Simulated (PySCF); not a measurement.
**Run report: SiHClO, frequency calculation**

System: SiHClO.
Method: RKS PBE0-D4/def2-TZVP, density fitting (PySCF 2.14.0).

The geometry comes from this level: PBE0-D4/def2-TZVP.

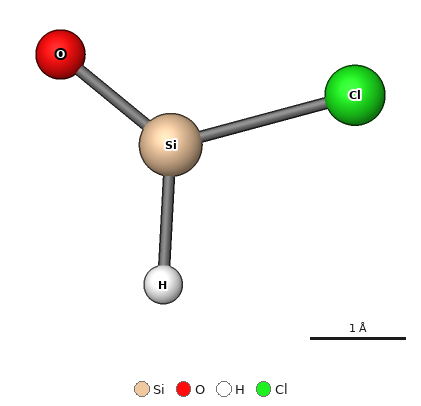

*The input geometry (ball-and-stick view, seen on its broad side).*

## The input
```python
import json, numpy as np
from pyscf import gto, scf, dft, mp, cc
EV, BOHR = 27.211386245988, 0.529177210903
mol = gto.M(atom="""
Si -0.840352 0.268796 0.490374
O -1.533303 0.617439 -0.803894
H -0.249904 1.220547 1.449082
Cl -0.558067 -1.591692 1.214932
""", basis="def2-tzvp", charge=0, spin=0, max_memory=7225, verbose=0)
def mean_field(mol, dm=None):
    mf = dft.RKS(mol, xc="pbe0").density_fit()
    mf.conv_tol = 1e-9; mf.grids.level = 4
    mf.kernel(dm0=dm)
    if not mf.converged: mf = mf.newton().run(mf.mo_coeff, mf.mo_occ)
    assert mf.converged
    return mf
def d4(mol):
    from pyscf.dispersion.dftd4 import DFTD4Dispersion
    real = gto.M(atom=[(mol.atom_pure_symbol(i), mol.atom_coord(i)) for i in range(4)], unit='B', charge=mol.charge, spin=None, basis='def2-svp', verbose=0)
    r = DFTD4Dispersion(real, xc="pbe0", atm=True).get_dispersion(grad=True); return r["energy"], r["gradient"]
def energy_and_gradient(mol, dm=None):
    mf = mean_field(mol, dm); e, g = d4(mol)
    return mf, (mf.e_tot + e) * EV, (mf.nuc_grad_method().kernel()[:4] + g) * EV / BOHR
out = {}
from pyscf.hessian import thermo
mf = mean_field(mol); n = mol.natm; h = mf.Hessian().kernel(); x0 = mol.atom_coords()
for i in range(n):
    for a in range(3):
        g = []
        for s in (1, -1):
            x = x0.copy(); x[i, a] += s * 0.005; g.append(d4(mol.set_geom_(x, unit='B', inplace=False))[1])
        h[i, :, a, :] += (g[0] - g[1]) / 0.01
for i in range(n): h[i, i] -= h[i].sum(0)  # translational sum rule: the analytic Hessian lacks the grid's response
w = thermo.harmonic_analysis(mol, h, imaginary_freq=False)['freq_wavenumber']; r = w[w > 0] * 1.239842e-4; T = [298.15, 498.15, 698.15, 898.15]
print("Vibrations: " + " ".join(f"{a:.2f}" for a in w) + f" cm⁻¹, zero-point energy {r.sum() / 2:.6f} eV")
A = [r.sum() / 2 + 8.617333e-5 * t * np.log(1 - np.exp(-r / 8.617333e-5 / t)).sum() for t in T]
out.update(energy=(mf.e_tot + d4(mol)[0]) * EV, converged=True, hessian=(h.transpose(0, 2, 1, 3).reshape(3 * n, -1) * EV / BOHR**2).round(5).tolist(), temperatures=T, free_energy=A)
out['s2'] = mf.spin_square()[0]; out['nelec'] = mol.nelec
print(f"Total energy {out['energy']:.6f} eV, <S^2> {out['s2']:.4f}")
json.dump(out, open("out.json", "w"), default=float)
```

Hardware: 4 threads of Arm Neoverse V1, 23 GiB of memory available, shared host.

Launched with:
```bash
OMP_NUM_THREADS=4 python run.py
```

## Output
```
Vibrations: 282.57 539.18 570.72 835.32 1269.77 2282.52 cm⁻¹, zero-point energy 0.358319 eV
Total energy -22456.790320 eV, <S^2> 0.0000
```

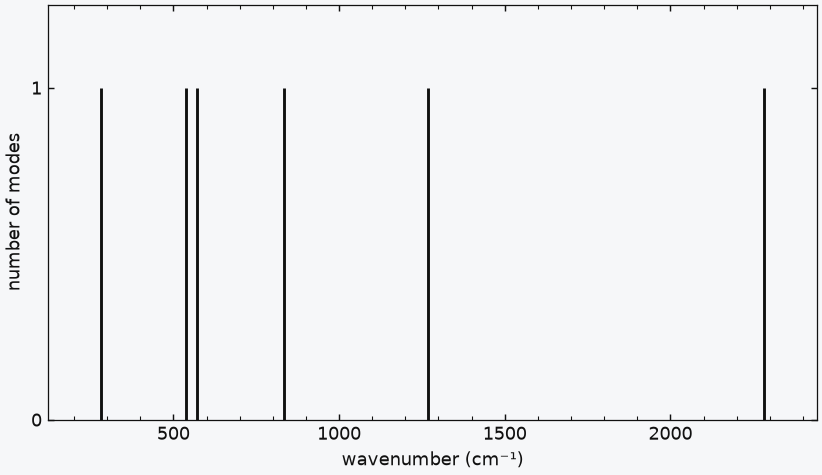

*Harmonic vibrational wavenumbers from the force constants; neighbouring modes closer than 9 cm⁻¹ are counted in one stick.*

6 modes from 283 to 2283 cm⁻¹, none imaginary.

## Results in brief

```json
{"quantity": "outcome", "value": "converged"}
{"quantity": "total energy", "value": "−22456.7903 eV"}
{"quantity": "wall time", "value": "96 s (CPU time 5 min)"}
{"quantity": "peak memory", "value": "1.5 GiB"}
```
